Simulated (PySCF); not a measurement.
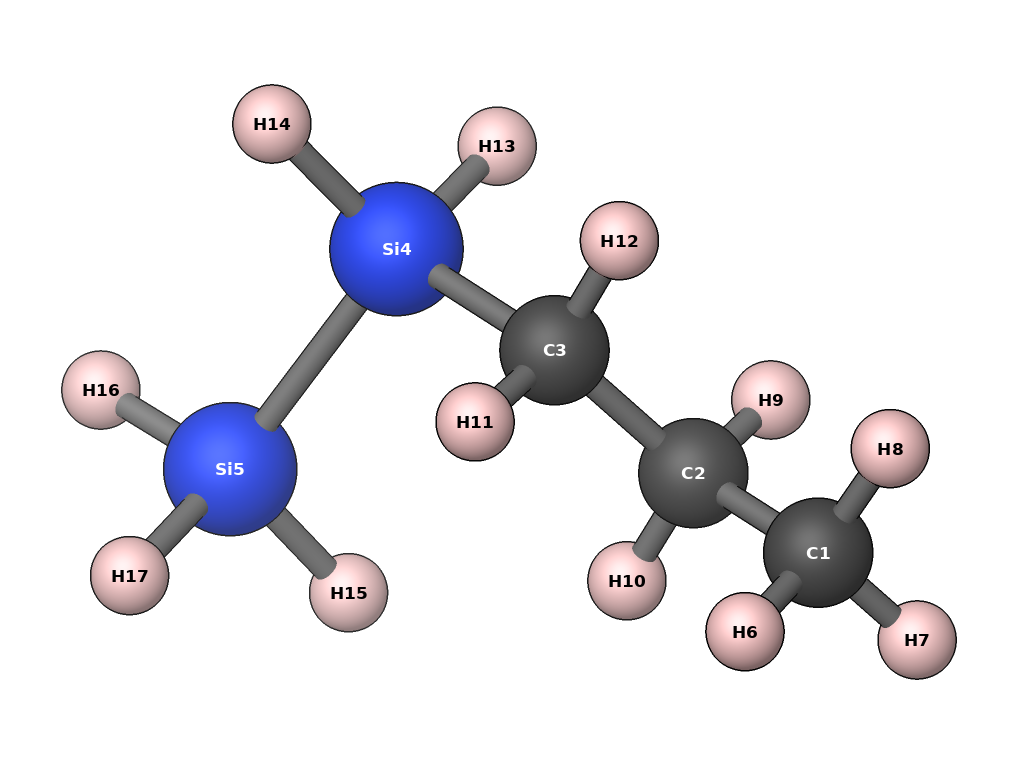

Computed geometry: PBE0-D3(BJ)/def2-SVP optimisation. No frequency run is at hand to confirm it as a minimum. Method: B3LYP/pcJ-1 indirect spin-spin coupling, non-relativistic, gas phase (PySCF 2.14.0). Isotopes: 13C, 1H, 29Si.

Give the spin–spin coupling constants of these pairs, with the number of bonds between them: C3/Si4, Si4/H13, Si4/H14, Si5/H17, C2/Si4, C3/Si5, Si4/H16, Si4/H17, Si4/H12, Si5/H13, Si5/H14, C2/Si5, Si4/H10, Si5/H12.

```csv
pair,bonds apart,J (Hz)
"C3, Si4",1,−47.6
"Si4, H13",1,−199.5
"Si4, H14",1,−201.7
"Si5, H17",1,−201.9
"C2, Si4",2,0.5
"C3, Si5",2,−3.0
"Si4, H16",2,−7.7
"Si4, H17",2,−7.3
"Si4, H12",2,7.0
"Si5, H13",2,−10.3
"Si5, H14",2,−9.7
"C2, Si5",3,−0.9
"Si4, H10",3,−3.7
"Si5, H12",3,−9.9
```

Timing: the B3LYP/pcJ-1 indirect spin-spin coupling run behind this (17 atoms in its input) needed 97 s on one thread (processor not recorded).
